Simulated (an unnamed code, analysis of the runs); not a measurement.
# linear Ge chain: one bond drawn out, part 3 of 4

Aim: how does the conductance of a linear Ge chain fall as one bond is opened?

unnamed code; DFT PBE, plane waves, PAW; relaxation of a chain's period (the session's first sound run).

So far, conductance of the junction (G₀): step 4 (transmission between the leads, stretch of the bond -0.2 Å) 2.93; step 5 (stretch of the bond 0.3 Å) 2.82. Also conductance of the lead as this run defines it (G₀): step 3 (bands of the perfect wire) 3.00.

**6. Landauer integrals**

This step: Landauer integrals over the computed T(E), interpolated linearly between its energies (analysis of the runs above).

Conductance and thermopower are moments of T(E) over the thermal window; sliding the window along E stands for a gate that leaves T(E) rigid.

This step gave:

| Property | Result |
| --- | --- |
| conductance at 300 K, interpolated from T(E) | 2.816 G₀ |
| thermopower at 300 K | 0.2073 μV/K |
| Lorenz number over L0 | 0.9975 |

T(E) held rigid; rough near sharp steps of T(E). The conductance at 300 K by shift of the leads' level:

| shift of the leads' level (eV) | conductance at 300 K (G₀) |
| --- | --- |
| -1.50 | 0.924 |
| -1.25 | 0.928 |
| -1.00 | 1.68 |
| -0.75 | 2.40 |
| -0.50 | 2.58 |
| -0.25 | 2.77 |
| 0.00 | 2.82 |
| 0.25 | 2.76 |
| 0.50 | 2.71 |
| 0.75 | 2.69 |
| 1.00 | 2.68 |
| 1.25 | 2.66 |
| 1.50 | 2.65 |

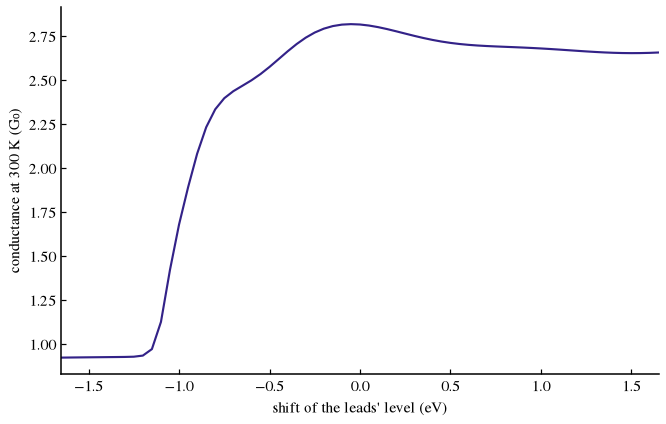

Conductance at 300 K against shift of the leads' level.

T(E) held rigid; rough near sharp steps of T(E). Thermopower at 300 K against shift of the leads' level:

| shift of the leads' level (eV) | thermopower at 300 K (μV/K) |
| --- | --- |
| -1.6 | -0.0926 |
| -1.4 | -0.0791 |
| -1.2 | -3.45 |
| -1.0 | -20.0 |
| -0.8 | -5.16 |
| -0.6 | -1.95 |
| -0.4 | -2.36 |
| -0.2 | -0.961 |
| 0.0 | 0.207 |
| 0.2 | 0.675 |
| 0.4 | 0.542 |
| 0.6 | 0.234 |
| 0.8 | 0.113 |
| 1.0 | 0.159 |
| 1.2 | 0.190 |
| 1.4 | 0.0953 |
| 1.6 | -0.0910 |

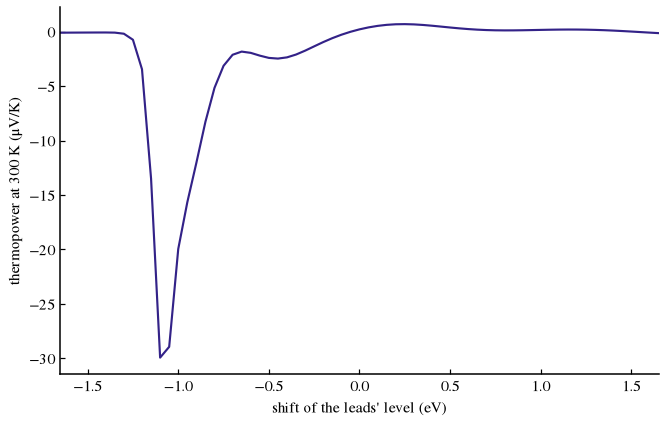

Thermopower at 300 K against shift of the leads' level.

The two levels move by half the bias each and T(E) is held rigid. The current from the zero-bias T(E) by bias:

| bias (V) | current from the zero-bias T(E) (μA) |
| --- | --- |
| 0.000 | 0 |
| 0.100 | 21.8 |
| 0.200 | 43.6 |
| 0.300 | 65.3 |
| 0.400 | 87.0 |
| 0.500 | 108 |
| 0.600 | 130 |
| 0.700 | 151 |
| 0.800 | 172 |
| 0.900 | 193 |
| 1.000 | 213 |
| 1.100 | 234 |
| 1.200 | 254 |
| 1.300 | 274 |
| 1.400 | 294 |
| 1.500 | 314 |
| 1.600 | 333 |
| 1.700 | 353 |
| 1.800 | 371 |
| 1.900 | 390 |
| 2.000 | 407 |

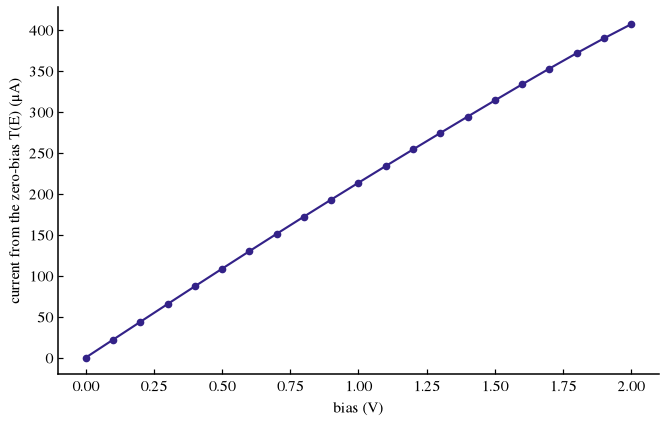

Current from the zero-bias T(E), plotted against bias.

By hand, Mott's formula: S = −(π²k²T/3e) d ln T/dE, and π²k²T/3e = 7.33 μV/K × eV at 300 K. The computed T is 2.82 at -0.075 eV and 2.81 at +0.065 eV, so d ln T/dE ≈ -0.0275 per eV and S ≈ 0.201 μV/K, against 0.207 from the integrals.

The thermopower is 0.207 μV/K. The Lorenz ratio is 1.00, where the Wiedemann-Franz law gives 1. Moving the level by up to 0.1 eV either way gives -0.29 to 0.53 μV/K.

**7. Transmission between the leads, stretch of the bond 0.7 Å**

This step: DFT PBE, plane waves, PAW; transmission of a junction in a chain (unnamed code).

The bond is now opened by 0.7 Å, the other bonds kept.

The cell differs from the one that the last finished run ended in (c 30.926 → 31.326 Å).

Input file input.yaml:

```yaml
crystal:
  lattice:
    - [7.5, 0.0, 0.0]
    - [0.0, 7.5, 0.0]
    - [0.0, 0.0, 31.3259060491]
  atoms:
    - { symbol: Ge, position: [0.5, 0.5, 0.0] }
    - { symbol: Ge, position: [0.5, 0.5, 0.075204175] }
    - { symbol: Ge, position: [0.5, 0.5, 0.15040835] }
    - { symbol: Ge, position: [0.5, 0.5, 0.225612526] }
    - { symbol: Ge, position: [0.5, 0.5, 0.300816701] }
    - { symbol: Ge, position: [0.5, 0.5, 0.376020876] }
    - { symbol: Ge, position: [0.5, 0.5, 0.473570774] }
    - { symbol: Ge, position: [0.5, 0.5, 0.548774949] }
    - { symbol: Ge, position: [0.5, 0.5, 0.623979124] }
    - { symbol: Ge, position: [0.5, 0.5, 0.699183299] }
    - { symbol: Ge, position: [0.5, 0.5, 0.774387474] }
    - { symbol: Ge, position: [0.5, 0.5, 0.84959165] }
    - { symbol: Ge, position: [0.5, 0.5, 0.924795825] }
kpoints:
  mp_grid: { grid: [1, 1, 4] }
scf:
  occupations: { method: fermi_dirac, width: 0.05 }
hamiltonian:
  xc: pbe
output:
  transmission:
    e_range: [-2, 2]
    de: 0.035
    kmesh: [1, 1]
    reduced_basis: true
    leads: [[12, 0]]
  dos: { projected: true, e_range: [-4, 3] }
  write_potential: true
  write_density: true
  volumetric_format: npy
```

Launch:

```console
$ dft run input.yaml --threads 4 --pin off --max-ram 8192MiB --backend cpu --events-out ev --progress --plain --runs-dir out
```

Numbers of over 12 decimals in the logs are rounded to 6 here.

Output:

```text
[...]
Crystal: 13 atoms, lattice volume = 1762.082 Å³
Basis set: ecut = 420 eV, 34481 PW (Γ)
Bands: 110, of which v1, the nominal top of the filled ones, is band 91 counted from 1 (90 counted from 0)
Symmetry: 16 space group operations
[...]
k-points: 3 of 4
[...]
basis      : 497 plane waves across, 39 finite elements along
  points     : 1, standing for a mesh of 1 x 1
[...]
filled         : 27.7 meV under the level at which it is neutral
    channels       : 3.000000e0 a spin
[...]
junction   : crystal 0 to crystal 0, -1.88 to 27.09 Å
    transmission   : 2.082953e0 a spin
[...]
conductance    : 2.8573e14 S/m² at 300 K (2.8565e14 on every other energy)
[...]
resistance     : 1.0798e-3 Ω µm² beyond half of each lead's own
[key lines of the parts left out:]
SCF converged after 9 iterations
Free energy (F): -55814.306622 eV
Fermi energy:    -2.624333 eV
```

It took 23 s on 4 threads of Intel Xeon Platinum 8488C (Sapphire Rapids), shared host; peak memory 3 GiB.

Table of transmission, one spin by energy, zero at the Fermi level:

| energy (eV) | transmission, one spin |
| --- | --- |
| -2.0000 | 0.623 |
| -1.7550 | 0.637 |
| -1.5100 | 0.648 |
| -1.2650 | 0.658 |
| -0.9850 | 0.820 |
| -0.7400 | 1.24 |
| -0.4950 | 1.42 |
| -0.2500 | 1.89 |
| -0.0400 | 2.09 |
| -0.0050 | 2.08 |
| 0.2400 | 1.91 |
| 0.4850 | 1.76 |
| 0.7650 | 1.73 |
| 1.0100 | 1.71 |
| 1.2550 | 1.68 |
| 1.5000 | 1.67 |
| 1.7450 | 1.71 |

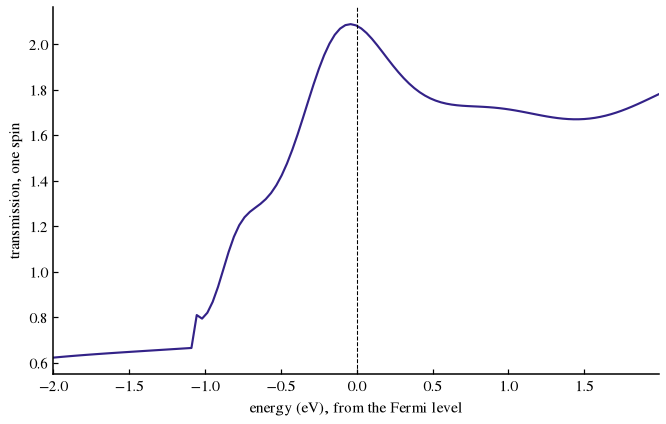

Transmission, one spin against energy.

The conductance is 2.07 G₀, with 3 channels a spin open in the lead. The conductance is 0.74 times that of the last run that gave one. The lead's Hamiltonian steps by 74.1 meV, which the program calls too much for a lead.

**8. Transmission, stretch of the bond 1.2 Å**

The bond is now opened by 1.2 Å, the other bonds kept.

The cell differs from the one that the last finished run ended in (c 31.326 → 31.826 Å).

input.yaml, the sections that differ from step 7:

```yaml
crystal:
  lattice:
    - [7.5, 0.0, 0.0]
    - [0.0, 7.5, 0.0]
    - [0.0, 0.0, 31.8259060491]
  atoms:
    - { symbol: Ge, position: [0.5, 0.5, 0.0] }
    - { symbol: Ge, position: [0.5, 0.5, 0.074022682] }
    - { symbol: Ge, position: [0.5, 0.5, 0.148045364] }
    - { symbol: Ge, position: [0.5, 0.5, 0.222068046] }
    - { symbol: Ge, position: [0.5, 0.5, 0.296090729] }
    - { symbol: Ge, position: [0.5, 0.5, 0.370113411] }
    - { symbol: Ge, position: [0.5, 0.5, 0.481841225] }
    - { symbol: Ge, position: [0.5, 0.5, 0.555863907] }
    - { symbol: Ge, position: [0.5, 0.5, 0.629886589] }
    - { symbol: Ge, position: [0.5, 0.5, 0.703909271] }
    - { symbol: Ge, position: [0.5, 0.5, 0.777931954] }
    - { symbol: Ge, position: [0.5, 0.5, 0.851954636] }
    - { symbol: Ge, position: [0.5, 0.5, 0.925977318] }
# kpoints, scf, hamiltonian, output: as in step 7
```

Output:

```text
[...]
Crystal: 13 atoms, lattice volume = 1790.207 Å³
Basis set: ecut = 420 eV, 35075 PW (Γ)
Bands: 110, of which v1, the nominal top of the filled ones, is band 91 counted from 1 (90 counted from 0)
Symmetry: 16 space group operations
[...]
k-points: 3 of 4
[...]
points     : 1, standing for a mesh of 1 x 1
[...]
filled         : 57.8 meV under the level at which it is neutral
    channels       : 3.000000e0 a spin
[...]
junction   : crystal 0 to crystal 0, -1.88 to 27.59 Å
    transmission   : 9.911907e-1 a spin
[...]
conductance    : 1.3536e14 S/m² at 300 K (1.3528e14 on every other energy)
[...]
resistance     : 4.9675e-3 Ω µm² beyond half of each lead's own
[key lines of the parts left out:]
SCF converged after 9 iterations
Free energy (F): -55814.142723 eV
Fermi energy:    -2.647373 eV
```

Run time: 24 s. Hardware: 4 threads; peak memory 3.1 GiB; 86 s of CPU time.

Table of transmission, one spin by energy, zero at the Fermi level:

| energy (eV) | transmission, one spin |
| --- | --- |
| -2.000 | 0.263 |
| -1.510 | 0.291 |
| -0.985 | 0.347 |
| -0.495 | 0.538 |
| -0.005 | 0.991 |
| 0.485 | 0.772 |
| 1.010 | 0.780 |
| 1.500 | 0.782 |

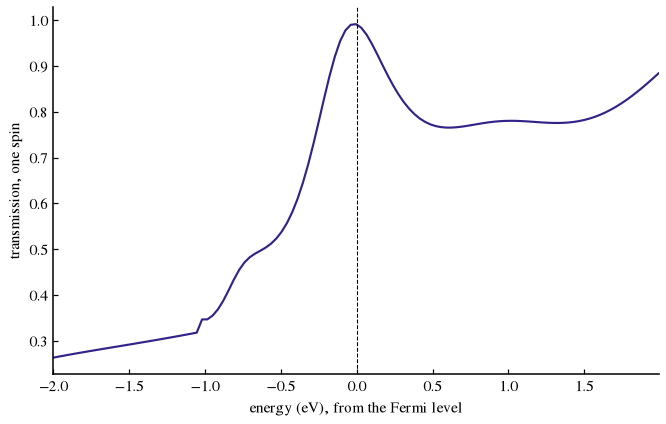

Transmission, one spin, plotted against energy.

The conductance is 0.983 G₀, with 3 channels a spin open in the lead. The conductance is 0.47 times that of the last run that gave one. The lead's Hamiltonian steps by 104.7 meV, which the program calls too much for a lead. The largest term of the program's error estimate is 6 %.

**9. The open system, stretch of the bond 1.8 Å**

The bond is now opened by 1.8 Å, the other bonds kept.

The cell differs from the one that the last finished run ended in (c 31.826 → 32.426 Å).

Input file input.yaml:

```yaml
crystal:
  lattice:
    - [7.5, 0.0, 0.0]
    - [0.0, 7.5, 0.0]
    - [0.0, 0.0, 32.4259060491]
  atoms:
    - { symbol: Ge, position: [0.5, 0.5, 0.0] }
    - { symbol: Ge, position: [0.5, 0.5, 0.072652987] }
    - { symbol: Ge, position: [0.5, 0.5, 0.145305974] }
    - { symbol: Ge, position: [0.5, 0.5, 0.217958961] }
    - { symbol: Ge, position: [0.5, 0.5, 0.290611948] }
    - { symbol: Ge, position: [0.5, 0.5, 0.363264934] }
    - { symbol: Ge, position: [0.5, 0.5, 0.491429092] }
    - { symbol: Ge, position: [0.5, 0.5, 0.564082079] }
    - { symbol: Ge, position: [0.5, 0.5, 0.636735066] }
    - { symbol: Ge, position: [0.5, 0.5, 0.709388052] }
    - { symbol: Ge, position: [0.5, 0.5, 0.782041039] }
    - { symbol: Ge, position: [0.5, 0.5, 0.854694026] }
    - { symbol: Ge, position: [0.5, 0.5, 0.927347013] }
kpoints:
  mp_grid: { grid: [1, 1, 4] }
scf:
  occupations: { method: fermi_dirac, width: 0.05 }
hamiltonian:
  xc: pbe
output:
  transmission:
    e_range: [-2, 2]
    de: 0.035
    kmesh: [1, 1]
    reduced_basis: true
    leads: [[12, 0]]
  dos: { projected: true, e_range: [-4, 3] }
  write_potential: true
  write_density: true
  volumetric_format: npy
  elf: true
```

Output:

```text
[...]
Crystal: 13 atoms, lattice volume = 1823.957 Å³
Basis set: ecut = 420 eV, 35645 PW (Γ)
Bands: 110, of which v1, the nominal top of the filled ones, is band 91 counted from 1 (90 counted from 0)
Symmetry: 16 space group operations
[...]
k-points: 3 of 4
[...]
points     : 1, standing for a mesh of 1 x 1
[...]
filled         : 61.4 meV under the level at which it is neutral
    channels       : 3.000000e0 a spin
[...]
junction   : crystal 0 to crystal 0, -1.88 to 28.19 Å
    transmission   : 2.883303e-1 a spin
[...]
conductance    : 3.9376e13 S/m² at 300 K (3.9354e13 on every other energy)
[...]
resistance     : 2.2976e-2 Ω µm² beyond half of each lead's own
[key lines of the parts left out:]
SCF converged after 9 iterations
Free energy (F): -55814.063295 eV
Fermi energy:    -2.673672 eV
```

Run time: 25 s. Hardware: 4 threads; peak memory 3.1 GiB.

The conductance is 0.286 G₀, with 3 channels a spin open in the lead. The conductance is 0.29 times that of the last run that gave one. The lead's Hamiltonian steps by 114.1 meV, which the program calls too much for a lead. The largest term of the program's error estimate is 7 %.

**10. Landauer integrals**

This step: Landauer integrals over the computed T(E), interpolated linearly between its energies (analysis of the runs above).

This step gave:

| Property | Result |
| --- | --- |
| conductance at 300 K, interpolated from T(E) | 0.2856 G₀ |
| thermopower at 300 K | -0.6434 μV/K |
| Lorenz number over L0 | 0.9739 |

T(E) held rigid; rough near sharp steps of T(E). The conductance at 300 K by shift of the leads' level:

| shift of the leads' level (eV) | conductance at 300 K (G₀) |
| --- | --- |
| -1.50 | 0.0811 |
| -1.25 | 0.0887 |
| -1.00 | 0.101 |
| -0.75 | 0.130 |
| -0.50 | 0.153 |
| -0.25 | 0.217 |
| 0.00 | 0.286 |
| 0.25 | 0.259 |
| 0.50 | 0.247 |
| 0.75 | 0.258 |
| 1.00 | 0.273 |
| 1.25 | 0.285 |
| 1.50 | 0.301 |

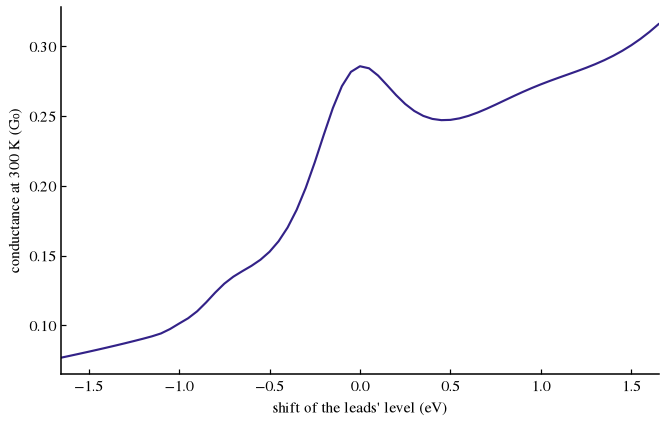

Conductance at 300 K against shift of the leads' level.

T(E) held rigid; rough near sharp steps of T(E). Thermopower at 300 K against shift of the leads' level:

| shift of the leads' level (eV) | thermopower at 300 K (μV/K) |
| --- | --- |
| -1.6 | -2.62 |
| -1.4 | -2.62 |
| -1.2 | -2.76 |
| -1.0 | -5.50 |
| -0.8 | -7.95 |
| -0.6 | -4.20 |
| -0.4 | -9.70 |
| -0.2 | -12.0 |
| 0.0 | -0.643 |
| 0.2 | 3.71 |
| 0.4 | 0.895 |
| 0.6 | -1.22 |
| 0.8 | -1.72 |
| 1.0 | -1.37 |
| 1.2 | -1.23 |
| 1.4 | -1.69 |
| 1.6 | -2.50 |

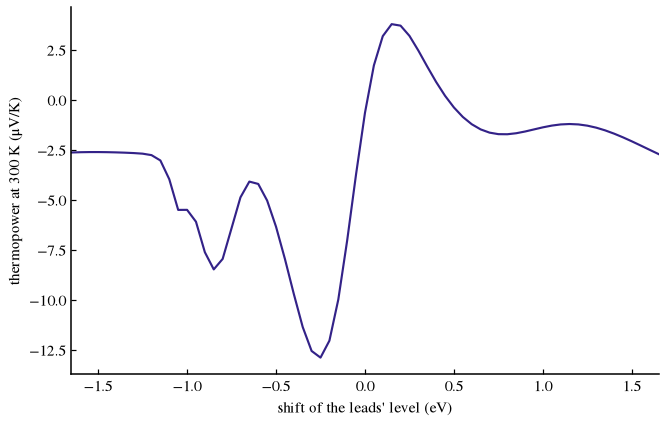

Thermopower at 300 K, plotted against shift of the leads' level.

The two levels move by half the bias each and T(E) is held rigid. Table of current from the zero-bias T(E) by bias:

| bias (V) | current from the zero-bias T(E) (μA) |
| --- | --- |
| 0.000 | 0 |
| 0.100 | 2.21 |
| 0.200 | 4.37 |
| 0.300 | 6.46 |
| 0.400 | 8.45 |
| 0.500 | 10.3 |
| 0.600 | 12.1 |
| 0.700 | 13.9 |
| 0.800 | 15.5 |
| 0.900 | 17.1 |
| 1.000 | 18.7 |
| 1.100 | 20.2 |
| 1.200 | 21.7 |
| 1.300 | 23.2 |
| 1.400 | 24.8 |
| 1.500 | 26.3 |
| 1.600 | 27.8 |
| 1.700 | 29.2 |
| 1.800 | 30.7 |
| 1.900 | 32.2 |
| 2.000 | 33.6 |

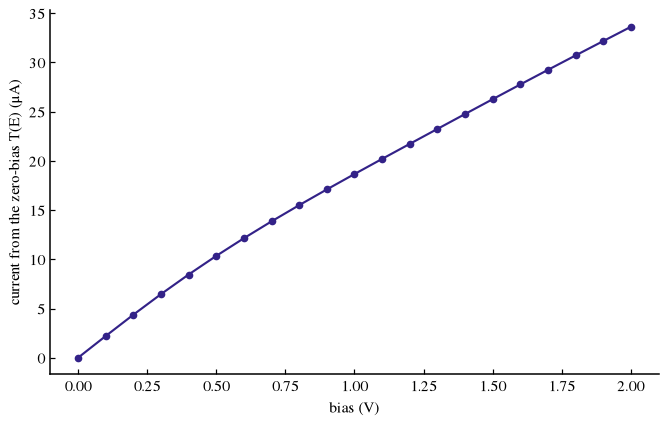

Current from the zero-bias T(E), plotted against bias.

The thermopower is -0.643 μV/K. The Lorenz ratio is 0.97, where the Wiedemann-Franz law gives 1. Moving the level by up to 0.1 eV either way gives -7.0 to 3.2 μV/K.

**11. The open system, stretch of the bond 2.5 Å**

This step: DFT PBE, plane waves, PAW; transmission of a junction in a chain (unnamed code).

The bond is now opened by 2.5 Å, the other bonds kept.

The cell differs from the one that the last finished run ended in (c 32.426 → 33.126 Å).

Input file input.yaml:

```yaml
crystal:
  lattice:
    - [7.5, 0.0, 0.0]
    - [0.0, 7.5, 0.0]
    - [0.0, 0.0, 33.1259060491]
  atoms:
    - { symbol: Ge, position: [0.5, 0.5, 0.0] }
    - { symbol: Ge, position: [0.5, 0.5, 0.07111772] }
    - { symbol: Ge, position: [0.5, 0.5, 0.142235441] }
    - { symbol: Ge, position: [0.5, 0.5, 0.213353161] }
    - { symbol: Ge, position: [0.5, 0.5, 0.284470882] }
    - { symbol: Ge, position: [0.5, 0.5, 0.355588602] }
    - { symbol: Ge, position: [0.5, 0.5, 0.502175957] }
    - { symbol: Ge, position: [0.5, 0.5, 0.573293677] }
    - { symbol: Ge, position: [0.5, 0.5, 0.644411398] }
    - { symbol: Ge, position: [0.5, 0.5, 0.715529118] }
    - { symbol: Ge, position: [0.5, 0.5, 0.786646839] }
    - { symbol: Ge, position: [0.5, 0.5, 0.857764559] }
    - { symbol: Ge, position: [0.5, 0.5, 0.92888228] }
kpoints:
  mp_grid: { grid: [1, 1, 4] }
scf:
  occupations: { method: fermi_dirac, width: 0.05 }
hamiltonian:
  xc: pbe
output:
  transmission:
    e_range: [-2, 2]
    de: 0.035
    kmesh: [1, 1]
    reduced_basis: true
    leads: [[12, 0]]
  dos: { projected: true, e_range: [-4, 3] }
  write_potential: true
  write_density: true
  volumetric_format: npy
```

Output:

```text
[...]
Crystal: 13 atoms, lattice volume = 1863.332 Å³
Basis set: ecut = 420 eV, 36455 PW (Γ)
Bands: 110, of which v1, the nominal top of the filled ones, is band 91 counted from 1 (90 counted from 0)
Symmetry: 16 space group operations
[...]
k-points: 3 of 4
[...]
points     : 1, standing for a mesh of 1 x 1
[...]
filled         : 61.7 meV under the level at which it is neutral
    channels       : 3.000000e0 a spin
[...]
junction   : crystal 0 to crystal 0, -1.88 to 28.89 Å
    transmission   : 5.937601e-2 a spin
[...]
conductance    : 8.1317e12 S/m² at 300 K (8.1293e12 on every other energy)
[...]
resistance     : 1.2055e-1 Ω µm² beyond half of each lead's own
[key lines of the parts left out:]
SCF converged after 9 iterations
Free energy (F): -55814.030068 eV
Fermi energy:    -2.705605 eV
```

It took 25 s on 4 threads; peak memory 3.2 GiB.

The transmission, one spin by energy, zero at the Fermi level:

| energy (eV) | transmission, one spin |
| --- | --- |
| -2.000 | 0.0115 |
| -1.790 | 0.0129 |
| -1.615 | 0.0142 |
| -1.405 | 0.0159 |
| -1.195 | 0.0178 |
| -0.985 | 0.0206 |
| -0.810 | 0.0247 |
| -0.600 | 0.0292 |
| -0.390 | 0.0355 |
| -0.215 | 0.0468 |
| -0.005 | 0.0594 |
| 0.205 | 0.0584 |
| 0.415 | 0.0590 |
| 0.590 | 0.0626 |
| 0.800 | 0.0689 |
| 1.010 | 0.0759 |
| 1.185 | 0.0820 |
| 1.395 | 0.0905 |
| 1.605 | 0.102 |
| 1.815 | 0.117 |

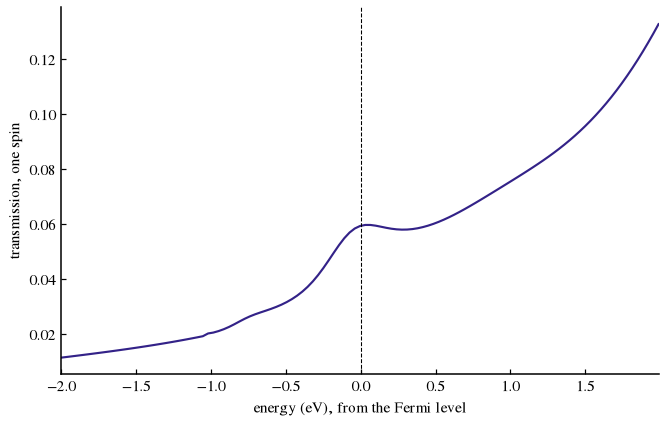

Transmission, one spin, plotted against energy.

The conductance is 0.0590 G₀, with 3 channels a spin open in the lead. The conductance is 0.21 times that of the last run that gave one. The lead's Hamiltonian steps by 116.3 meV, which the program calls too much for a lead. The largest term of the program's error estimate is 8 %.

(Part 3 of 4 ends here.)

[Logs are printed without paths, hosts, clocks, repeated set-up lines and the standing remarks that a program may print on its own settings, such as how far it seeks lower states.]

[Hosts, paths, dates, database ids (printed as entryN), source tags and the programs' standing remarks are cut or masked in the printed files.]
